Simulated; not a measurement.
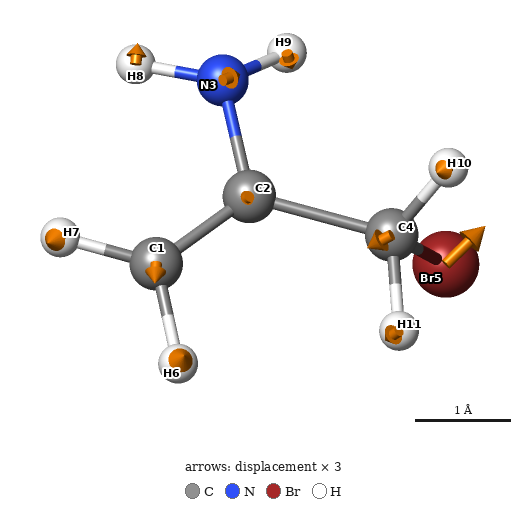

This is a relaxation of C3H6BrN (coarse preliminary run). The starting structure is drawn; orange arrows show the displacements, 3 times their true length. The two geometries are superimposed by the best rigid fit.

The picture is a ball-and-stick view, seen at a tilt.

The start comes from a force field.

Level of theory: RKS PBE-D4/def2-SVP. (force threshold 0.03 eV/Å; at most 200 steps)

Which element moves most?

Bromine: up to 0.20 Å, against 0.11 Å for hydrogen.

Describe the change and its energy.

The energy falls by 0.693 eV in 5 accepted moves (6 points after the start). Largest force component: 5.1 eV/Å at the start, 0.022 eV/Å at the end. The line search rejected the trial step at point 3 of the run, counted from 0. Br5 moves most after the best rigid fit: 0.20 Å. Largest moves by element: Br 0.20 Å, H 0.11 Å, C 0.11 Å, N 0.09 Å. Some distances before and after: C4–H10 1.017 → 1.106 Å, N3–H9 1.085 → 1.026 Å, C1–H6 1.154 → 1.097 Å, C4–Br5 1.939 → 1.995 Å. Among the angles between lasting bonds that change: C1–C2–N3 118.6° → 125.3°, Br5–C4–H10 109.2° → 103.8°, C2–C4–Br5 107.1° → 111.9°.

Timing: the run behind this (11 atoms in its input) took 9 s of wall time on 4 threads of Arm Neoverse V2. The command was `dft run in.yaml --threads 4 --pin off --events-out ev --progress --plain --max-ram 10444MiB`. The host was shared, and the program was a development build.
